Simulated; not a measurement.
# Thickness series of a Mo/GaN/ZrN junction, part 2 of 7

Aim: the conductance of Mo/GaN/ZrN junctions as the barrier thickens. The lower electrode is Mo bcc(001), the upper one ZrN rock salt(001); the barrier is GaN zinc blende(001) (Ga and N faces). In the first transport cell, after relaxation, the nearest pair of electrode and barrier is Mo–Ga at 2.81 Å, at a slant, at the lower face and Zr–N at 2.22 Å, at a slant, at the upper one. All share a net of side 3.184 Å, which strains the lower electrode by +1.1 %, the upper one by -2.1 % and the barrier by -1.0 %, against typed lattice constants near PBE's. The first steps treat the bulk electrodes alone.

PBE DFT, plane waves, PAW files (the session's first sound run).

So far: The structure; Layer spacing of the electrode, 2 atoms, electrode Mo bcc(001).

### Step 3. Layer spacing of the electrode, 4 atoms, electrode ZrN rock salt(001)

System of this step: ZrN. The structure is tetragonal, space group I4/mmm (No. 139). Conventional cell: a = 3.184 Å, b = 3.184 Å, c = 4.668 Å, α = 90.00°, β = 90.00°, γ = 90.00°. Nearest to N lie 6 Zr at 2.25 to 2.33 Å. Nearest to Zr lie 6 N at 2.25 to 2.33 Å. Farther neighbours and most contacts between anions are not listed.

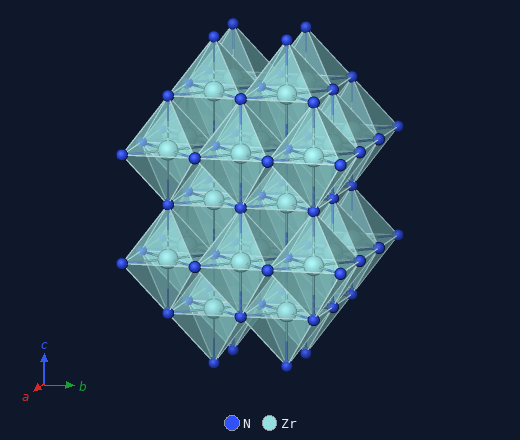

The cell of this step (nitrogen blue, zirconium light teal). 2×2×2 cells are drawn. Some periodic images of atoms are drawn too.

The electrode is held to the junction's net and relaxed along the normal; its spacing is used for the ideal lead layers.

input.yaml

```yaml
crystal:
  lattice:
    - [3.184, 0.0, 0.0]
    - [0.0, 3.184, 0.0]
    - [0.0, 0.0, 4.6680008122]
  atoms:
    - { symbol: "N", position: [0.0, 0.0, 0.0] }
    - { symbol: Zr, position: [0.5, 0.5, 0.0] }
    - { symbol: "N", position: [0.5, 0.5, 0.5] }
    - { symbol: Zr, position: [0.0, 0.0, 0.5] }
kpoints:
  mp_grid: { grid: [10, 10, 7] }
scf:
  occupations: { method: fermi_dirac, width: 0.1 }
  max_iter: 150
hamiltonian:
  xc: pbe
relax:
  f_tol: 0.01
  max_steps: 40
  cell: { fix: [a, b, angles] }
```

The run is started by

```sh
dft run input.yaml --threads 4 --pin off --max-ram 10240MiB --backend cpu --events-out ev --progress --plain --runs-dir out
```

Numbers of over 12 decimals in the logs are rounded to 6 here.

Log:

```text
[...]
Crystal: 4 atoms, lattice volume = 47.324 Å³
Basis set: ecut = 420 eV, 935 PW (Γ), exchange–correlation on 48×48×64 points (8 copies of the dense FFT grid, shifted against one another)
Bands: 21, of which v1, the nominal top of the filled ones, is band 17 counted from 1 (16 counted from 0)
Symmetry: 32 space group operations
[...]
k-points: 84 of 700
[...]
SCF iter   1: F=—  HF=-9142.562650 eV  |F-HF|=—  |Δ(HF+E_count)|=         —  Δρ=1.17e-3  dr2=4.69e-4  ethr=1.77e-3  ⟨swp⟩=4.5  Hψ=7390  notcnv=0
[...]
SCF iter   6: F=-9142.561437 eV  HF=-9142.561437 eV  |F-HF|=3.09e-10  |Δ(HF+E_count)|=   5.62e-9  Δρ=1.67e-6  dr2=1.05e-9  ethr=6.44e-11  ⟨swp⟩=1.3  Hψ=5593  notcnv=0
SCF 1 converged in 6 iterations: F = -9142.561437 eV  dr2 = 1.05e-9
[...]
relax step   1: F+E_penalty+E_count = -9142.56143657 eV  Δ(F+E_penalty+E_count) = +0.000e0 eV  max|allowed force component| = 5.411e-30 eV/Å  Δτ_max = 0.0000 Å  P = +7.281 GPa  Ω = 47.324 Å³  fix = [a, b, alpha, beta, gamma]  reactions: a +12.675, b +12.675 GPa  (6 SCF iters, dr2 threshold 1.00e-7 eV, accepted)
Crystal: 4 atoms, lattice volume = 46.912 Å³
[...]
SCF iter   5: F=-9142.566034 eV  HF=-9142.566034 eV  |F-HF|=9.69e-9  |Δ(HF+E_count)|=   2.90e-7  Δρ=7.41e-6  dr2=1.27e-8  ethr=1.18e-9  ⟨swp⟩=4.0  Hψ=6426  notcnv=0
SCF 2 converged in 5 iterations: F = -9142.566034 eV  dr2 = 1.27e-8
relax step   2: F+E_penalty+E_count = -9142.56603383 eV  Δ(F+E_penalty+E_count) = -4.597e-3 eV  max|allowed force component| = 6.483e-30 eV/Å  Δτ_max = 0.0000 Å  P = +9.460 GPa  Ω = 46.912 Å³  energy of the carried Pulay correction = +9.789e-4 eV  fix = [a, b, alpha, beta, gamma]  reactions: a +13.803, b +13.803 GPa  (5 SCF iters, dr2 threshold 4.00e-7 eV, accepted)
Crystal: 4 atoms, lattice volume = 46.986 Å³
[...]
SCF iter   4: F=-9142.566027 eV  HF=-9142.566027 eV  |F-HF|=5.72e-9  |Δ(HF+E_count)|=   7.52e-7  Δρ=1.69e-5  dr2=5.65e-8  ethr=1.18e-9  ⟨swp⟩=2.9  Hψ=7017  notcnv=0
SCF 3 converged in 4 iterations: F = -9142.566027 eV  dr2 = 5.65e-8
relax step   3: F+E_penalty+E_count = -9142.56602656 eV  Δ(F+E_penalty+E_count) = +7.270e-6 eV  max|allowed force component| = 2.293e-30 eV/Å  Δτ_max = 0.0000 Å  P = +9.053 GPa  Ω = 46.986 Å³  energy of the carried Pulay correction = +8.016e-4 eV  fix = [a, b, alpha, beta, gamma]  reactions: a +13.598, b +13.598 GPa  (4 SCF iters, dr2 threshold 4.00e-7 eV, accepted)
[...]
relax step   4: F+E_penalty+E_count = -9142.56527481 eV  Δ(F+E_penalty+E_count) = +7.518e-4 eV  max|allowed force component| = 1.035e-30 eV/Å  Δτ_max = 0.0000 Å  P = +9.028 GPa  Ω = 46.986 Å³  fix = [a, b, alpha, beta, gamma]  reactions: a +13.584, b +13.584 GPa  stress off target by 8.19e-2 GPa on what of the cell is left free  SCF on the basis re-selected at this cell (its energy is not comparable with the rows above)  (6 SCF iters)
[...]
relax step   5: F+E_penalty+E_count = -9142.56529472 eV  Δ(F+E_penalty+E_count) = -1.991e-5 eV  max|allowed force component| = 3.189e-29 eV/Å  Δτ_max = 0.0000 Å  P = +9.069 GPa  Ω = 46.979 Å³  energy of the carried Pulay correction = +1.797e-5 eV  fix = [a, b, alpha, beta, gamma]  reactions: a +13.604, b +13.604 GPa  (4 SCF iters, dr2 threshold 1.68e-8 eV, accepted)
[...]
SCF iter   5: F=-9142.565277 eV  HF=-9142.565277 eV  |F-HF|=1.27e-11  |Δ(HF+E_count)|=  3.67e-10  Δρ=2.78e-7  dr2=1.58e-11  ethr=1.00e-12  ⟨swp⟩=3.0  Hψ=7138  notcnv=0
SCF 6 converged in 5 iterations: F = -9142.565277 eV  dr2 = 1.58e-11
relax step   6: F+E_penalty+E_count = -9142.56527703 eV  Δ(F+E_penalty+E_count) = +1.769e-5 eV  max|allowed force component| = 2.401e-29 eV/Å  Δτ_max = 0.0000 Å  P = +9.069 GPa  Ω = 46.979 Å³  fix = [a, b, alpha, beta, gamma]  reactions: a +13.604, b +13.604 GPa  stress off target by 1.15e-3 GPa on what of the cell is left free  SCF on the basis re-selected at this cell (its energy is not comparable with the rows above)  (5 SCF iters)
[...]
SCF converged after 5 iterations
Free energy (F): -9142.565277 eV
[...]
Internal energy: -9142.520889 eV  (E = F + TS)
E sigma→0 (E₀):  -9142.543083 eV
Entropy (-TS):   -0.044388 eV (-11.097 meV/atom)
Fermi energy:    18.227987 eV
[...]
--- Stress (GPa, compression-positive) ---
       13.604225       0.000000       0.000000
        0.000000      13.604225       0.000000
        0.000000       0.000000      -0.001147
  P = ⅓ Tr σ = 9.0691 GPa (90.691 kbar)
--- Relaxed structure (4 steps of the walk, 4 accepted, 2 SCFs on fresh bases) ---
[...]
cell:  # Å, volume = 46.9786 Å³
    - [3.184, 0, 0.0]
    - [0, 3.184, 0.0]
    - [0.0, 0.0, 4.633973]
  atoms:
    - { symbol: N, position: [0, 0, 0.0] }
    - { symbol: Zr, position: [0.5, 0.5, 0.0] }
    - { symbol: N, position: [0.5, 0.5, 0.500000] }
    - { symbol: Zr, position: [0, 0, 0.500000] }
```

Run time: 7.1 s. Hardware: 4 threads of Arm Neoverse V1, shared host; peak memory 0.4 GiB.

The steps of the relaxation:

```
step  energy less that of the first step (eV)  largest force component (eV/Å)  pressure (GPa)  volume (Å³)
   1                                   0.0000                          0.0000            7.28        47.32
   2                                  -0.0046                          0.0000            9.46        46.91
   3                                  -0.0046                          0.0000            9.05        46.99
  4*                                  -0.0038                          0.0000            9.03        46.99
   5                                  -0.0039                          0.0000            9.07        46.98
  6*                                  -0.0038                          0.0000            9.07        46.98
```

Relaxation steps marked * repeat the geometry before them on a plane-wave basis chosen anew for their cell, so energy and pressure can jump there.

The run keeps the 32 symmetry operations that it works with, so distortions that break them were not tested.

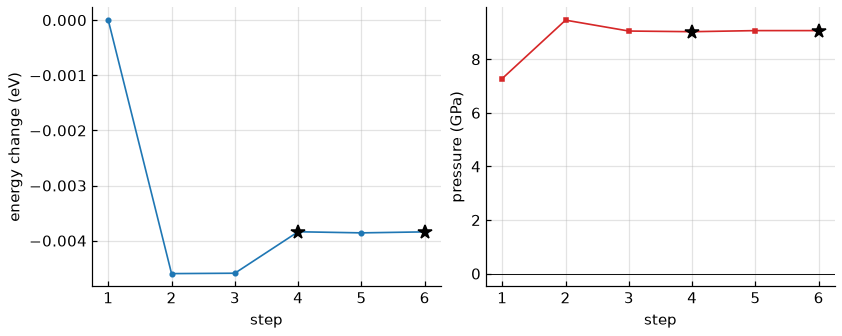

Energy and pressure along the relaxation. Stars mark steps on a basis chosen anew.

```
conventional cell, symmetrised  before  after  change
                         a (Å)   3.184  3.184  +0.0 %
                         b (Å)   3.184  3.184  +0.0 %
                         c (Å)   4.668  4.634  -0.7 %
              volume (Å³/atom)   11.83  11.74  -0.7 %
```

Final coordinates:

```xyz
4
Lattice="3.1840 0.0000 0.0000 0.0000 3.1840 0.0000 0.0000 0.0000 4.6340" Properties=species:S:1:pos:R:3 pbc="T T T"
N     0.0000    0.0000    0.0000
Zr    1.5920    1.5920    0.0000
N     1.5920    1.5920    2.3170
Zr    0.0000    0.0000    2.3170
```

Numbers from this step:

| Property | Result |
| --- | --- |
| free energy | -9142.5653 eV |
| Fermi energy | 18.23 eV |
| pressure | 9.069 GPa |

The cell shrank by 0.7 % in volume.

(Part 2 of 7 ends here.)

[Logs are printed without paths, hosts, clocks, repeated set-up lines and the standing remarks that a program may print on its own settings, such as how far it seeks lower states.]

[Hosts, paths, dates, database ids (printed as entryN), source tags and the programs' standing remarks are cut or masked in the printed files.]
